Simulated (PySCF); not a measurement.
## Excited-state calculation, with input and output: C$_{3}$H$_{12}$Si$_{3}$

C$_{3}$H$_{12}$Si$_{3}$, SMILES [SiH3][SiH]([SiH3])C1CC1, computed with TDDFT PBE0/def2-SVPD, vertical, gas phase, core orbitals frozen in the response (PySCF 2.14.0).

The geometry comes from this level: GFN2-xTB.

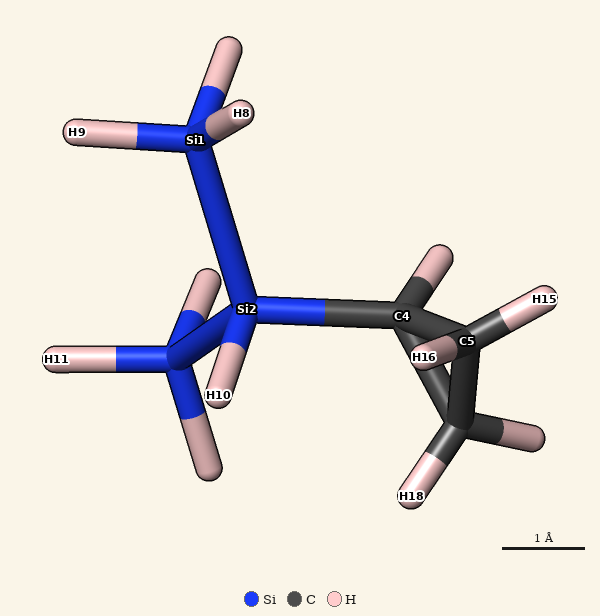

**Figure 1.** The structure (stick view, seen at a tilt; atoms are numbered from 1 in the order of the input).

### Summary

```csv
quantity,value
outcome,converged
total energy,−989.113346 hartree
HOMO,−7.78 eV
LUMO,−0.41 eV
dipole moment,1.06 D
mean polarisability,123.41 a.u.
lowest singlet excitation,6.36 eV
hardware,"1 CPU thread, shared host"
wall time,41 s
peak memory,0.91 GiB
```

### Input
```
{"job": {"kind": "uv", "xc": "PBE0", "basis": "def2-SVPD", "nstates": 6, "ntriplets": 2}, "charge": 0, "multiplicity": 1}
Si     1.230481     2.303168     0.300884
Si     0.490586     0.262487    -0.529280
Si     2.079574    -1.409226    -0.816397
C     -0.882770    -0.393232     0.600937
C     -2.284803     0.125423     0.462540
C     -1.965441    -1.270777     0.042378
H      1.836793     2.163775     1.628774
H      0.194857     3.331592     0.434415
H      2.266562     2.873207    -0.565112
H     -0.196372     0.493719    -1.823261
H      3.144276    -0.967837    -1.722072
H      2.737297    -1.760780     0.446312
H      1.565455    -2.666058    -1.368334
H     -0.580385    -0.629301     1.616212
H     -2.876032     0.274036     1.354678
H     -2.483829     0.854035    -0.309604
H     -2.336446    -2.088281     0.643909
H     -1.948563    -1.489631    -1.015300
```

The first line tells a small driver script what to run in PySCF; the rest is the geometry in Å.

Launched with:
```bash
OMP_NUM_THREADS=1 python <driver script> task.json out
```

### What the program printed
```
coarse grid: 15576 points
cycle   1  E = -988.9603914039  dE =  2.500e-01  |g| = 3.107e-01  |ddm| = 5.367e+00
cycle   2  E = -988.9476201652  dE =  1.277e-02  |g| = 3.843e-01  |ddm| = 9.897e-01
cycle   3  E = -988.9886335667  dE = -4.101e-02  |g| = 3.363e-02  |ddm| = 5.653e-01
cycle   4  E = -988.9888979395  dE = -2.644e-04  |g| = 1.436e-02  |ddm| = 9.789e-02
cycle   5  E = -988.9889510966  dE = -5.316e-05  |g| = 5.096e-03  |ddm| = 3.817e-02
cycle   6  E = -988.9889578855  dE = -6.789e-06  |g| = 5.009e-04  |ddm| = 1.113e-02
final grid: 133872 points
cycle   7  E = -989.1133359802  dE = -2.699e-05  |g| = 6.124e-03  |ddm| = 1.194e-01
cycle   8  E = -989.1133287512  dE =  7.229e-06  |g| = 8.033e-03  |ddm| = 1.908e-02
cycle   9  E = -989.1133461588  dE = -1.741e-05  |g| = 4.108e-04  |ddm| = 1.055e-02
cycle  10  E = -989.1133462019  dE = -4.311e-08  |g| = 1.656e-04  |ddm| = 1.199e-03
cycle  11  E = -989.1133462088  dE = -6.874e-09  |g| = 3.896e-05  |ddm| = 3.773e-04
cycle  12  E = -989.1133462092  dE = -4.457e-10  |g| = 1.042e-05  |ddm| = 1.354e-04
```

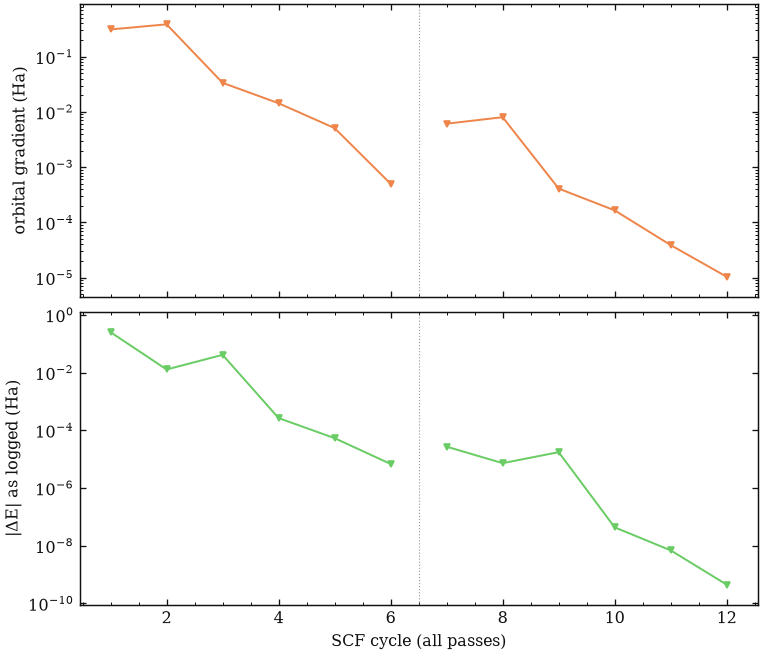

**Figure 2.** Convergence of the self-consistent field: orbital gradient and size of the energy change against the SCF cycle. The dotted line marks the change from a coarse to the final integration grid. The first 6 cycles use a coarse grid, the final grid takes over at cycle 7, and the field converges after 12 cycles in all.

```
converged SCF energy = -989.1133462092

Static polarisability (au): isotropic 123.408, principal 99.600 132.618 138.007

Singlet excitations
state   eV       nm        f      main configurations
  1   6.3619    194.9   0.13704   H->L 0.85, H->L+1 0.11
  2   6.5583    189.0   0.00095   H-1->L 0.97
  3   6.5696    188.7   0.04316   H->L+1 0.86, H->L 0.10
  4   6.8908    179.9   0.04351   H-1->L+1 0.91
  5   7.1731    172.8   0.01994   H->L+2 0.74, H-2->L 0.12
  6   7.3015    169.8   0.00330   H->L+3 0.78, H-1->L+2 0.18

Triplet excitations (Tamm-Dancoff, eV): 5.4922 5.9692
```

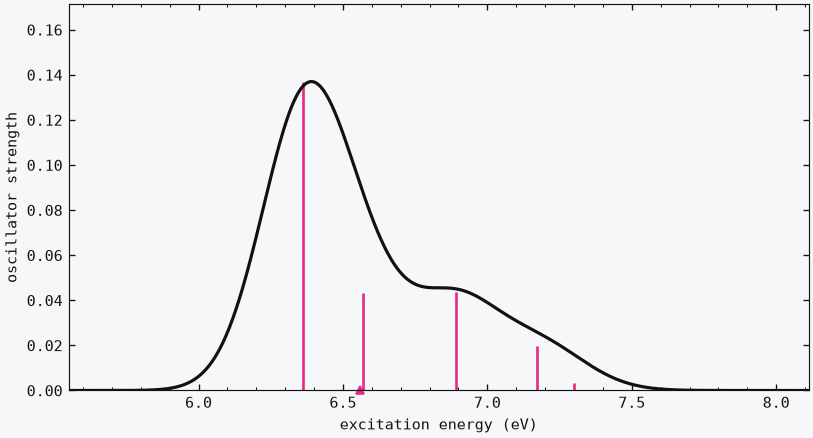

**Figure 3.** Computed excitations as sticks (degenerate states added up, dark ones marked on the axis), with a Gaussian envelope of 0.35 eV full width at half maximum, scaled to the tallest. Of the 6 states the lowest lies at 6.36 eV (f = 0.137); the strongest line is at 6.36 eV, or 195 nm (f = 0.137).

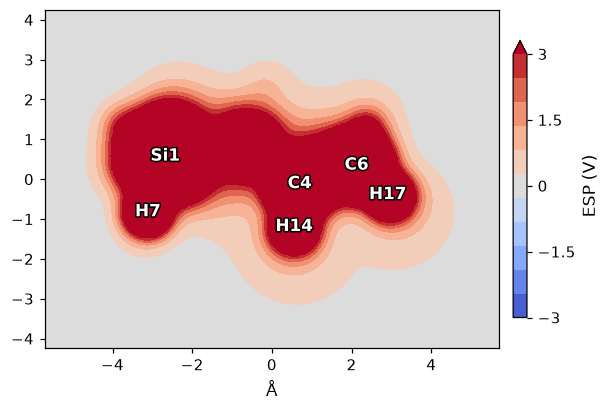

**Figure 4.** Molecular electrostatic potential on the plane of atoms C4, C6 and H17. The section cuts through Si, C and H sites. The potential has no marked negative region in this plane.

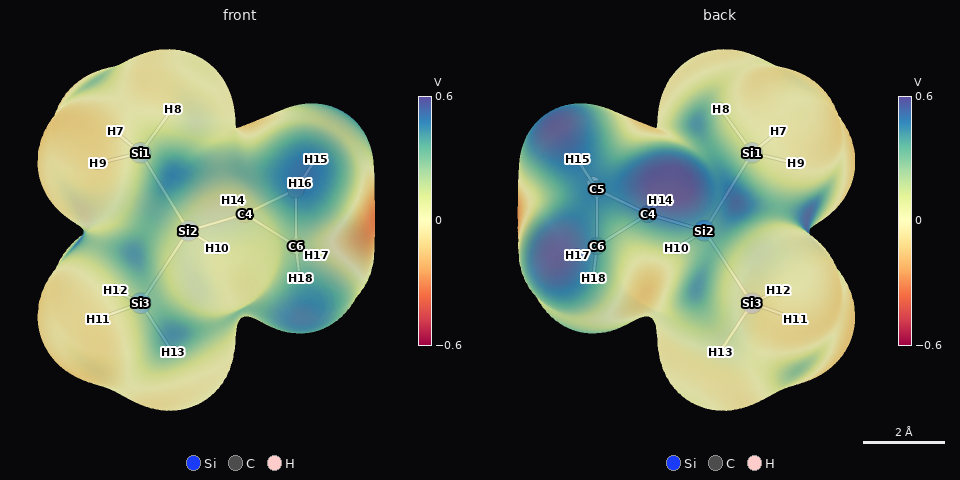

**Figure 5.** The electrostatic potential painted on the density surface at 0.001 e/bohr³, seen at a tilt and from behind; the colour scale runs from red (negative) to blue (positive). Its dipole moment is 1.06 D.

Hardware: one thread of Arm Neoverse V1. The machine was shared with other jobs.
